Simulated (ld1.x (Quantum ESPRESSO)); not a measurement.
# A PAW potential for promethium, from input to tests

Aim: build the potential from the settings below, then test how well it stands in for the atom: other configurations, scattering, ghost states and the plane-wave cutoff that it needs.

The numbers are computed with ld1.x (Quantum ESPRESSO) 7.5 (PBEsol, scalar-relativistic, spin-unpolarised reference atom).

## Step 1: The design

Typed settings, in words:

```json
{
 "element": "promethium (Pm, Z = 61)",
 "type": "PAW",
 "frozen core": "[Kr] 4d10",
 "valence charge": "15",
 "reference configuration": "4f5 5s2 5p6 5d0 6s2 6p0",
 "partial waves": "5s (bound): rcut 2.10, rcutus 2.65 bohr; 6s (bound): rcut 2.10, rcutus 2.65 bohr; 5p (bound): rcut 2.20, rcutus 2.75 bohr; 6p (bound, empty): rcut 2.20, rcutus 2.75 bohr; 5d (bound, empty): rcut 1.85, rcutus 2.45 bohr; 5d channel at 2.8 Ry: rcut 1.85, rcutus 2.45 bohr; 4f (bound): rcut 0.70, rcutus 1.00 bohr; 4f channel at 0.95 Ry: rcut 0.70, rcutus 1.00 bohr",
 "local potential": "all-electron potential smoothed inside 1.45 bohr (lloc = -1)",
 "core correction": "Bessel-smoothed model core inside 0.95 bohr",
 "augmentation charge": "PSQ, radius 0.70 bohr"
}
```

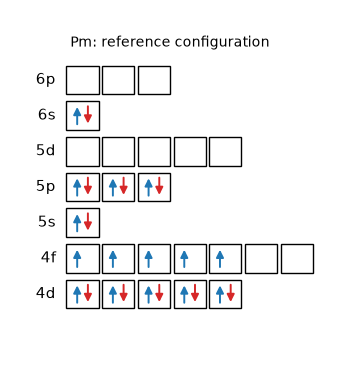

The outer shells as boxes. The arrows follow Hund's rule for the drawing; the calculation itself is spin-unpolarised.

The nodes and maxima of the atom's own shells, from an earlier all-electron run, set the scale for the radii.

All-electron outer shells of the reference configuration (PBEsol, scalar-relativistic, ld1.x):

| shell | level (eV) | outermost node (bohr) | outermost maximum (bohr) |
| --- | --- | --- | --- |
| 4p | -236.42 | 0.31 | 0.58 |
| 4d | -122.65 | 0.29 | 0.60 |
| 5s | -41.90 | 0.70 | 1.29 |
| 5p | -22.68 | 0.75 | 1.46 |
| 6s | -3.56 | 1.73 | 3.72 |
| 4f | -2.19 | – | 0.64 |
| 5d | -1.82 | 0.86 | 2.20 |
| 6p | -1.20 | 2.09 | 4.96 |

## Step 2: Generating the potential

Input file Pm.in:

```
 &input
   title='Pm', zed=61., rel=1, dft='PBESOL', iswitch=3,
   config='[Xe] 4f5 5d0 6s2 6p0',
   nld=4, rlderiv=3.00, eminld=-5.0, emaxld=5.0, deld=0.02
 /
 &inputp
   pseudotype=3, lpaw=.true., tm=.true., lloc=-1, rcloc=1.45,
   nlcc=.true., new_core_ps=.true., rcore=0.95,
   which_augfun='PSQ', rmatch_augfun=0.70,
   file_pseudopw='Pm.UPF', file_wfcaegen='ae.wfc', file_wfcncgen='nc.wfc', file_beta='beta', file_chi='chi', file_wfcusgen='us.wfc'
 /
8
5S  1  0   2.00   0.00  2.10  2.65  0.0
6S  2  0   2.00   0.00  2.10  2.65  0.0
5P  2  1   6.00   0.00  2.20  2.75  0.0
6P  3  1   0.00   0.00  2.20  2.75  0.0
5D  3  2   0.00   0.00  1.85  2.45  0.0
5D  3  2   0.00   2.80  1.85  2.45  0.0
4F  4  3   5.00   0.00  0.70  1.00  0.0
4F  4  3   0.00   0.95  0.70  1.00  0.0
 &test
   configts(1)='4f5 5s2 5p6 5d0 6s2 6p0'
 /
```

The run is started by

```console
$ ld1.x < Pm.in > Pm.out
```

What the program wrote to Pm.out (without the banner and most projector matrices):

```text
     Program LD1 v.7.5
     --------------------------- All-electron run ----------------------------

     Pm
     scalar relativistic calculation

     atomic number is 61.00
     dft =PBESOL   lsd =0 sic =0 latt =0  beta=0.20 tr2=1.0E-14
     Exchange-correlation= PBESOL
                           (   1   4  10   8   0   0   0)
     mesh =1259 r(mesh) = 100.89962 a.u. xmin = -7.00 dx = 0.01250
     1 Ry =  13.60569312 eV, c = 137.03599908

     n l     nl                  e(Ry)          e(Ha)          e(eV)
     1 0     1S 1( 2.00)     -3307.7980     -1653.8990    -45004.8849
     2 0     2S 1( 2.00)      -537.8279      -268.9140     -7317.5214
     2 1     2P 1( 6.00)      -480.3455      -240.1727     -6535.4329
     3 0     3S 1( 2.00)      -117.2656       -58.6328     -1595.4799
     3 1     3P 1( 6.00)       -99.2193       -49.6096     -1349.9467
     4 0     4S 1( 2.00)       -23.2987       -11.6493      -316.9948
     4 1     4P 1( 6.00)       -17.3763        -8.6882      -236.4169
     3 2     3D 1(10.00)       -74.4760       -37.2380     -1013.2979
     5 0     5S 1( 2.00)        -3.0796        -1.5398       -41.8998
     5 1     5P 1( 6.00)        -1.6672        -0.8336       -22.6827
     4 2     4D 1(10.00)        -9.0146        -4.5073      -122.6504
     4 3     4F 1( 5.00)        -0.1609        -0.0804        -2.1889
     5 2     5D 1( 0.00)        -0.1337        -0.0668        -1.8190
     6 0     6S 1( 2.00)        -0.2617        -0.1308        -3.5602
     6 1     6P 1( 0.00)        -0.0885        -0.0442        -1.2039

     final scf error:  3.7E-15 reached in  30 iterations

     Etot =  -20033.942865 Ry,  -10016.971433 Ha, -272575.678671 eV

     Ekin =   21368.025949 Ry,   10684.012974 Ha,  290726.803703 eV
     Encl =  -48721.619738 Ry,  -24360.809869 Ha, -662891.406605 eV
     Eh   =    7769.673259 Ry,    3884.836630 Ha,  105711.790028 eV
     Exc  =    -450.022336 Ry,    -225.011168 Ha,   -6122.865797 eV

     normalization and overlap integrals

     s(1S/1S) =  1.000000  <r> =   0.0232  <r2> =    0.0007  r(max) =   0.0148
     s(2S/2S) =  1.000000  <r> =   0.0990  <r2> =    0.0116  r(max) =   0.0843
     s(2P/2P) =  1.000000  <r> =   0.0871  <r2> =    0.0093  r(max) =   0.0673
     s(3S/3S) =  1.000000  <r> =   0.2606  <r2> =    0.0776  r(max) =   0.2379
     s(3P/3P) =  1.000000  <r> =   0.2589  <r2> =    0.0777  r(max) =   0.2350
     s(4S/4S) =  1.000000  <r> =   0.5930  <r2> =    0.3969  r(max) =   0.5497
     s(4P/4P) =  1.000000  <r> =   0.6280  <r2> =    0.4485  r(max) =   0.5779
     s(3D/3D) =  1.000000  <r> =   0.2363  <r2> =    0.0657  r(max) =   0.1924
     s(5S/5S) =  1.000000  <r> =   1.4399  <r2> =    2.3337  r(max) =   1.2861
     s(5P/5P) =  1.000000  <r> =   1.6938  <r2> =    3.2656  r(max) =   1.4574
     s(4D/4D) =  1.000000  <r> =   0.6885  <r2> =    0.5502  r(max) =   0.6000
     s(4F/4F) =  1.000000  <r> =   1.0681  <r2> =    1.6274  r(max) =   0.6387
     s(5D/5D) =  1.000000  <r> =   3.3122  <r2> =   13.7275  r(max) =   2.2015
     s(6S/6S) =  1.000000  <r> =   4.3556  <r2> =   21.5269  r(max) =   3.7215
     s(6P/6P) =  1.000000  <r> =   6.0311  <r2> =   41.8377  r(max) =   4.9611

     ------------------------ End of All-electron run ------------------------

     --------------------- Generating PAW atomic setup --------------------

      Generating local potential from pseudized AE potential:
      Matching radius rcloc =   1.4500

      Local pseudo, rcloc= 1.439 Estimated cut-off energy=    11.98 Ry

      Computing core charge for nlcc:

       r > 0.95 : true rho core
      Core charge pseudized with two Bessel functions
      Integrated core pseudo-charge :  24.13
      Wfc-us  5S rcutus= 2.622  Estimated cut-off energy=     8.28 Ry
      Wfc-us  6S rcutus= 2.622  Estimated cut-off energy=    16.86 Ry
      Wfc-us  5P rcutus= 2.757  Estimated cut-off energy=    11.29 Ry
      Wfc-us  6P rcutus= 2.757  Estimated cut-off energy=    20.94 Ry
      Wfc-us  5D rcutus= 2.433  Estimated cut-off energy=    18.88 Ry
      Wfc-us  5D rcutus= 2.433  Estimated cut-off energy=    33.72 Ry
      Wfc-us  4F rcutus= 0.989  Estimated cut-off energy=   158.96 Ry
      Wfc-us  4F rcutus= 0.989  Estimated cut-off energy=   164.17 Ry

     Required augmentation: PSQ   radius:    0.700000

     Q pseudized with Bessel functions
     Expected ecutrho=    1111.7893 due to l1=  3   l2=  3

     Estimated PAW energy = -561.673460 Ryd

     The PAW screened D coefficients
     7.23689     6.18929     0.00000     0.00000     0.00000     0.00000
     0.00000     0.00000
     6.18929     4.43848     0.00000     0.00000     0.00000     0.00000
     0.00000     0.00000
     0.00000     0.00000     0.99562     1.24218     0.00000     0.00000
     0.00000     0.00000
     0.00000     0.00000     1.24218     0.76218     0.00000     0.00000
     0.00000     0.00000
     0.00000     0.00000     0.00000     0.00000     0.26376     0.53144
     0.00000     0.00000
     0.00000     0.00000     0.00000     0.00000     0.53144     0.79459
     0.00000     0.00000
     0.00000     0.00000     0.00000     0.00000     0.00000     0.00000
    -5.61376    -3.66400
     0.00000     0.00000     0.00000     0.00000     0.00000     0.00000
    -3.66400    -2.38641

     The PAW descreened D coefficients (US)
     2.78136     0.21340     0.00000     0.00000     0.00000     0.00000
     0.00000     0.00000
     0.21340    -0.74295     0.00000     0.00000     0.00000     0.00000
     0.00000     0.00000
     0.00000     0.00000     2.48420    -0.00013     0.00000     0.00000
     0.00000     0.00000
     0.00000     0.00000    -0.00013    -0.84686     0.00000     0.00000
     0.00000     0.00000
     0.00000     0.00000     0.00000     0.00000     0.37629     0.43896
     0.00000     0.00000
     0.00000     0.00000     0.00000     0.00000     0.43896    -0.17321
     0.00000     0.00000
     0.00000     0.00000     0.00000     0.00000     0.00000     0.00000
    -1.03595    -0.40754
     0.00000     0.00000     0.00000     0.00000     0.00000     0.00000
    -0.40754    -0.07255

     ------------------- End of pseudopotential generation -------------------

     [... the all-electron block is printed once more ...]


     Computing logarithmic derivative in   2.99037
     Computing logarithmic derivative in   2.99037
     Computing the partial wave expansion
     R is outside the sphere for l=    0 j= 0.00
     R is outside the sphere for l=    0 j= 0.00
     R is outside the sphere for l=    1 j= 0.00
     R is outside the sphere for l=    1 j= 0.00
     R is outside the sphere for l=    2 j= 0.00
     R is outside the sphere for l=    2 j= 0.00
     R is outside the sphere for l=    3 j= 0.00
     R is outside the sphere for l=    3 j= 0.00

     ---------------------- Testing the pseudopotential ----------------------

     Pm
     scalar relativistic calculation

     atomic number is 61.00   valence charge is 15.00
     dft = SLA  PW   PSX  PSC   lsd =0 sic =0 latt =0  beta=0.20 tr2=1.0E-14
     mesh =1259 r(mesh) = 100.89962 xmin = -7.00 dx = 0.01250

     n l     nl             e AE (Ry)        e PS (Ry)    De AE-PS (Ry)
     4 3     4F   1( 5.00)       -0.16088       -0.16092        0.00004
     1 0     5S   1( 2.00)       -3.07958       -3.07965        0.00006
     2 1     5P   1( 6.00)       -1.66715       -1.66721        0.00006
     3 2     5D   1( 0.00)       -0.13369       -0.13373        0.00004
     2 0     6S   1( 2.00)       -0.26167       -0.26170        0.00003
     3 1     6P   1( 0.00)       -0.08849       -0.08852        0.00003

     eps = 7.2E-15  iter = 13

     Etot =  -20033.942865 Ry,  -10016.971433 Ha, -272575.678671 eV
     Etotps =  -561.673444 Ry,    -280.836722 Ha,   -7641.956509 eV

     Ekin =     266.507594 Ry,     133.253797 Ha,    3626.020541 eV
     Encl =    -501.735088 Ry,    -250.867544 Ha,   -6826.453641 eV
     Ehrt =     123.576526 Ry,      61.788263 Ha,    1681.344293 eV
     Ecxc =    -450.022476 Ry,    -225.011238 Ha,   -6122.867701 eV
     (Ecc =     -77.825423 Ry,     -38.912712 Ha,   -1058.868826 eV)

     ---------------------- End of pseudopotential test ----------------------
```

Run time: 2 s. Hardware: 1 thread of Neoverse-V1, shared host. This counts the later configuration tests of the new file too.

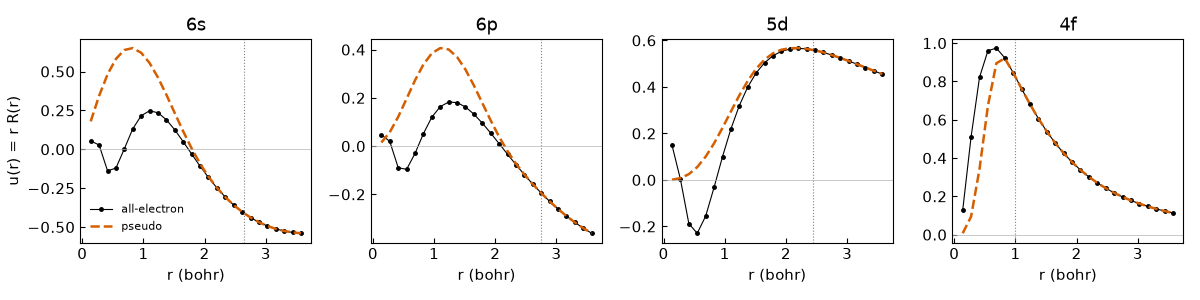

All-electron and pseudo partial waves (6s, 6p, 5d, 4f), with the matching radii dotted. The curves join 26 sampled radii, too few to resolve the innermost nodes.

## Step 3: Transferability test

Input file Pm.test.in:

```
 &input
   title='Pm', zed=61., rel=1, dft='PBESOL', iswitch=2,
   config='[Xe] 4f5 5d0 6s2 6p0'
 /
 &test
   file_pseudo='Pm.UPF', nconf=8,
   configts(1)='4f5 5s2 5p6 5d0 6s2 6p0',
   configts(2)='4f5 5s2 5p6 5d0 6s1 6p0',
   configts(3)='4f5 5s2 5p6 5d0 6s0 6p0',
   configts(4)='4f4 5s2 5p6 5d0 6s0 6p0',
   configts(5)='4f5 5s2 5p6 5d0 6s0 6p2',
   configts(6)='4f5 5s2 5p6 5d1 6s0 6p0',
   configts(7)='4f5 5s2 5p5 5d0 6s2 6p0',
   configts(8)='4f5 5s2 5p6 5d0 6s0 6p1'
 /
```

The run is started by

```console
$ ld1.x < Pm.test.in > Pm.test.out
```

Pm.test.out, the pseudopotential blocks:

```text
     ---------------------- Testing the pseudopotential ----------------------

     Pm
     scalar relativistic calculation

     atomic number is 61.00   valence charge is 15.00
     dft =SLA  PW   PSX  PSC   lsd =0 sic =0 latt =0  beta=0.20 tr2=1.0E-14
     mesh =1259 r(mesh) = 100.89962 xmin = -7.00 dx = 0.01250

     n l     nl             e AE (Ry)        e PS (Ry)    De AE-PS (Ry)
     4 3     4F   1( 5.00)       -0.16088       -0.16092        0.00004
     1 0     5S   1( 2.00)       -3.07958       -3.07965        0.00006
     2 1     5P   1( 6.00)       -1.66715       -1.66721        0.00006
     3 2     5D   1( 0.00)       -0.13369       -0.13373        0.00004
     2 0     6S   1( 2.00)       -0.26167       -0.26170        0.00003
     3 1     6P   1( 0.00)       -0.08849       -0.08852        0.00003

     eps = 7.0E-15  iter = 13

     Etot =  -20033.942866 Ry,  -10016.971433 Ha, -272575.678672 eV
     Etotps =  -561.673444 Ry,    -280.836722 Ha,   -7641.956509 eV

     Ekin =     266.507594 Ry,     133.253797 Ha,    3626.020542 eV
     Encl =    -501.735088 Ry,    -250.867544 Ha,   -6826.453643 eV
     Ehrt =     123.576526 Ry,      61.788263 Ha,    1681.344293 eV
     Ecxc =    -450.022476 Ry,    -225.011238 Ha,   -6122.867701 eV
     (Ecc =     -77.825423 Ry,     -38.912712 Ha,   -1058.868826 eV)

     ---------------------- End of pseudopotential test ----------------------

     ---------------------- Testing the pseudopotential ----------------------

     Pm
     [...]
     n l     nl             e AE (Ry)        e PS (Ry)    De AE-PS (Ry)
     4 3     4F   1( 5.00)       -0.60282       -0.60008       -0.00274
     1 0     5S   1( 2.00)       -3.52678       -3.52730        0.00052
     2 1     5P   1( 6.00)       -2.11321       -2.11372        0.00051
     3 2     5D   1( 0.00)       -0.53494       -0.53578        0.00085
     2 0     6S   1( 1.00)       -0.61061       -0.61091        0.00030
     3 1     6P   1( 0.00)       -0.38535       -0.38787        0.00252

     eps = 2.8E-15  iter = 17

     Etot =  -20033.509903 Ry,  -10016.754951 Ha, -272569.787911 eV
     Etotps =  -561.240111 Ry,    -280.620055 Ha,   -7636.060713 eV
     dEtot_ae =       0.432963 Ry
     dEtot_ps =       0.433333 Ry,   Delta E=      -0.000370 Ry

     [...]
     ---------------------- End of pseudopotential test ----------------------

     ---------------------- Testing the pseudopotential ----------------------

     Pm
     [...]
     n l     nl             e AE (Ry)        e PS (Ry)    De AE-PS (Ry)
     4 3     4F   1( 5.00)       -1.11842       -1.11328       -0.00513  !
     1 0     5S   1( 2.00)       -4.04851       -4.04715       -0.00136
     2 1     5P   1( 6.00)       -2.63052       -2.62956       -0.00096
     3 2     5D   1( 0.00)       -0.99548       -0.99544       -0.00005
     2 0     6S   1( 0.00)       -0.98657       -0.98570       -0.00087
     3 1     6P   1( 0.00)       -0.70339       -0.70798        0.00459

     eps = 5.4E-15  iter = 17

     Etot =  -20032.713119 Ry,  -10016.356560 Ha, -272558.947124 eV
     Etotps =  -560.443147 Ry,    -280.221573 Ha,   -7625.217471 eV
     dEtot_ae =       1.229746 Ry
     dEtot_ps =       1.230297 Ry,   Delta E=      -0.000550 Ry

     [...]
     ---------------------- End of pseudopotential test ----------------------
```

5 tests gave no usable energy difference (4f4 5s2 5p6 5d0 6s0 6p0; 4f5 5s2 5p6 5d0 6s0 6p2; 4f5 5s2 5p6 5d1 6s0 6p0; 4f5 5s2 5p5 5d0 6s2 6p0; others); the test run stopped with "negative rho".

Excitation and ionisation energies from 4f5 5s2 5p6 5d0 6s2 6p0, with the error of the potential.

```csv
valence configuration,charge,ΔE all-electron (eV),error AE − PS (meV)
4f5 5s2 5p6 5d0 6s1 6p0,+1,5.891,-5.0
4f5 5s2 5p6 5d0 6s0 6p0,+2,16.732,-7.5
```

## Step 4: Does it scatter like the atom?

Taken from the files of the generation run. The phase is arctan(r·u′/u) with u = r·R, unwrapped, with energies in Ry. A pole is an energy at which the radial function vanishes at the test radius. The pseudo phase is shifted by a multiple of π to meet the all-electron one at the reference energy. Levels narrower than the energy grid can be missing from the poles. Left out: s, p, where the overlap operator is not positive , so their phases aren't trusted. The last column is the largest difference on the grid between −1 and +1 Ry.

```tsv
channel	radius (bohr)	reference (Ry)	poles AE	poles PS	window around the reference with phases within 0.05 rad (Ry)	largest difference near zero (rad)
d	2.99	-0.13	0.72	0.72	the whole range	0.000
f	2.99	-0.16	-0.11, 3.41	-0.11, 3.41	the whole range	0.000
```

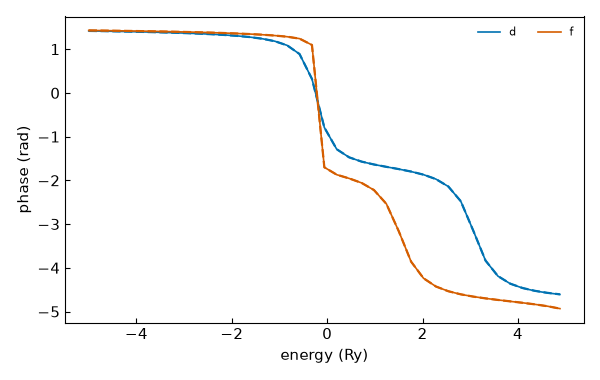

Phases by channel: all-electron solid, pseudo dashed.

## Step 5: Plane-wave convergence, by spherical Bessel functions

This step uses the generator's waves and projectors in a separate script. Basis: spherical Bessel functions vanishing at 20 bohr, q² up to the cutoff; potential fixed at the reference.

No cutoffs are read. The overlap operator is not positive in s, p (lowest eigenvalue -0.340), so the test is not defined there. The ghost test is not conclusive.

## Step 6: Summary of results

| quantity | value |
| --- | --- |
| cutoffs | not determined |
| bound ghosts | not determined |
| largest test error (AE − PS) | -7.5 meV, for 4f5 5s2 5p6 5d0 6s0 6p0 (5 tests unsolved) |
| largest phase difference near zero energy, channels read | 0.000 rad |
| lowest eigenvalue of the overlap (Bessel basis) | -0.340 (p) |
| density cutoff estimated by the generator | 1112 Ry |

What this shows: The overlap operator is not positive definite in s, p, so a plane-wave run would break down once the basis is large enough. The worst unpolarised test, 4f5 5s2 5p6 5d0 6s0 6p0, is off by 7.5 meV on 16.7 eV; by total energies transferability rates as good where solved. The test run broke off, so later configurations gave nothing; the verdict rests on few tests. No cutoffs are read. Ghosts could not be judged. Near zero energy the phases of the channels with partial waves that could be evaluated agree within 0.001 rad. These are tests on the free atom; a crystal test is still owed.
